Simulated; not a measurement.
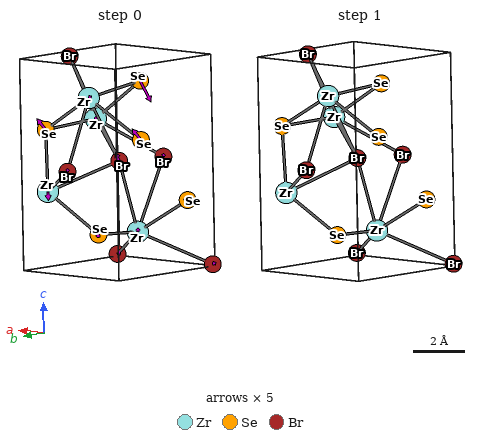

The structure of crystalline ZrSeBr (a generated structure, set up in P1) (coarse preliminary run) before (left) and after (right) a relaxation, at one scale. The purple arrows give the displacements (the part carried along by the change of the cell is left out), 5 times their true length.

A ball-and-stick model of the cell of the calculation, seen from a free direction.

The calculation used DFT PBE, scalar-relativistic, plane waves, PAW. Set-up: plane-wave cutoff 420 eV; k-point mesh 4 × 4 × 4; occupations gaussian; smearing width 0.2 eV; no spin polarisation; cell and atoms relaxed; force threshold 0.025 eV/Å; at most 60 steps.

Q: Describe what moved and what it gained.

A: The run was cut off at its time limit before the relaxation converged, so the last structure is only a point on the way. Over 1 geometry step the energy falls by 99.7 meV per atom. The largest force component goes from 4 to 1 eV/Å. Pressure: 4.76 GPa at the start and 0.66 GPa at the end. The largest move relative to the cell is that of a Se atom, 0.20 Å along [−1 0 −1]. By element the largest moves are Se 0.20 Å, Zr 0.08 Å, Br 0.08 Å. The volume changes by +2.3 %, with a 4.865 → 4.930 Å (+1.3 %), b 6.247 → 6.258 Å (+0.2 %), c 8.439 → 8.506 Å (+0.8 %), α 88.1° → 88.4°, β 89.7° → 89.3°, γ 92.2° → 92.0°. Among the contacts that change: Se–Zr 2.432 → 2.663 Å, Se–Zr 2.452 → 2.644 Å, Br–Zr 3.476 → 3.616 Å, Se–Zr 3.213 → 3.097 Å. Among the angles between lasting bonds that change: Zr–Se–Zr 124.0° → 117.4°, Zr–Se–Zr 110.1° → 116.2°, Zr–Se–Zr 119.0° → 114.3°. The space group stays P1 (No. 1).

Cost: the PBE cell relaxation behind this (12 atoms in its input) was stopped at its time limit after 7.8 min of wall time on one thread of Arm Neoverse N1, with a peak memory of 0.86 GiB. Launch command: `dft run input.yaml --threads 1 --pin off --max-ram 2048MiB --backend cpu --events-out ev --progress --plain --runs-dir out`. The host was shared, and the program was a development build.
